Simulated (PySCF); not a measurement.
C5H9ClFSi (SMILES C/C([CH]CF)=C/[SiH2]Cl) (doublet)

```xyz
17

C    -1.6020   -1.1065   -0.0459
C    -0.2729   -0.4004   -0.0164
C    -0.2548    0.9742    0.0390
C    -1.4737    1.8194    0.0669
F    -1.1475    3.1486    0.1485
C     0.8977   -1.1471   -0.0455
Si    2.6413   -0.4894   -0.0166
Cl    3.8586   -2.1052   -0.0609
H    -2.1828   -0.8634    0.8429
H    -2.1803   -0.7960   -0.9153
H    -1.4689   -2.1839   -0.0862
H     0.6838    1.5021    0.0604
H    -2.0782    1.7018   -0.8453
H    -2.1122    1.5993    0.9354
H     0.7782   -2.2223   -0.0903
H     2.9495    0.2517    1.2084
H     2.9572    0.3290   -1.1890
```

Geometry: GFN2-xTB.

These are results of PySCF 2.14.0, density-fitted response routines, UKS B3LYP, pcH-1 on C Cl F H Si, non-relativistic, mean-field spin-orbit, GIAO, not measurements.

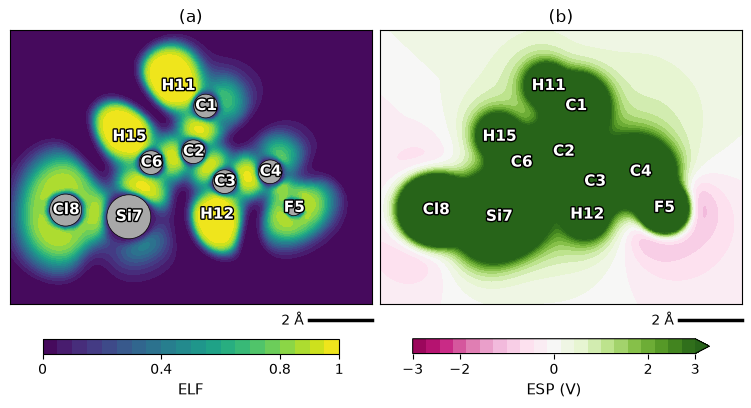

Figure 1. (a) electron localisation function; (b) molecular electrostatic potential on the plane of atoms C2, C3 and H12. Grey discs cover the atomic cores in the ELF map.

Read the bonding off the picture.

Atoms in the plane: C, F, Si, Cl and H. C–F (1.37 Å): the ELF peaks at about 0.85 between the atoms (a shared but strongly polarised pair). C–C (1.38 Å): the ELF peaks at about 0.95 between the atoms (localised, covalent bonding). C–Si (1.86 Å): the ELF peaks at about 0.95 between the atoms (a covalent bond). Si–Cl (2.02 Å): the ELF peaks at about 0.90 between the atoms, as expected for a shared but strongly polarised pair. C–H (1.08 Å): the ELF climbs to about 1 towards the hydrogen, as it does in any bond to H; a covalent bond by its length. The ELF also peaks beside Cl8 and F5, away from the bonds: non-bonding electrons, paired or unpaired. In this plane, outside the dense part of the molecule, the potential is most negative (−1.0 V) near F5.

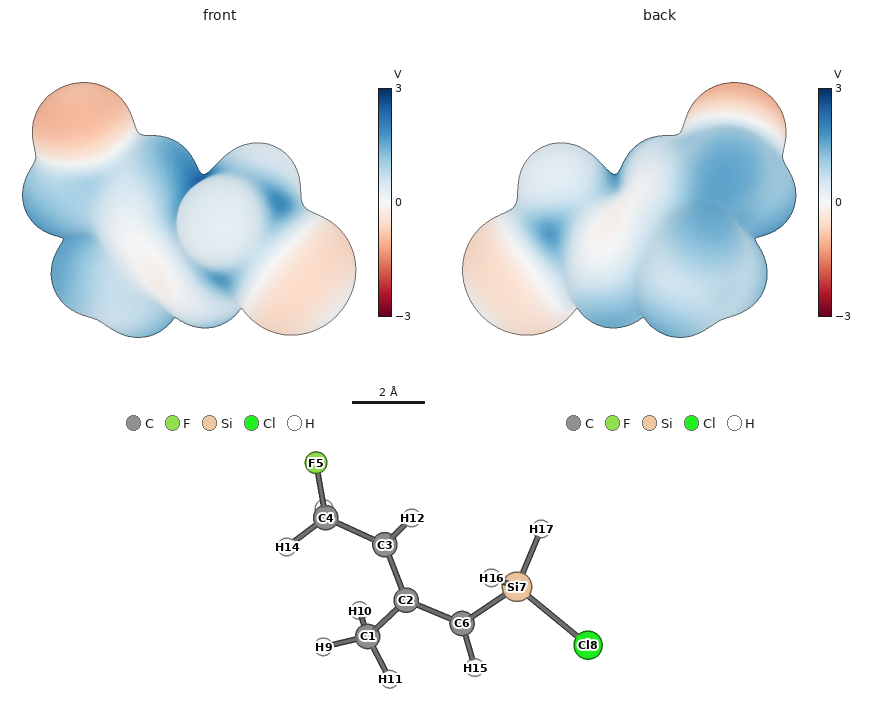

Figure 2. The molecular electrostatic potential painted on the density surface at 0.004 e/bohr³, seen from the front and from behind; red is negative and blue positive. The bare structure is drawn below in the same view.

Describe the electrostatic potential map.

The most negative region (about −1.0 V) lies over F5, the most positive (about +2.1 V) over Si7.

The PySCF run behind this (17 atoms in its input) took 2.5 min (wall time) on one thread of Arm Neoverse V1, with a peak memory of 1.1 GiB. The host was shared with other jobs, which can slow a run.
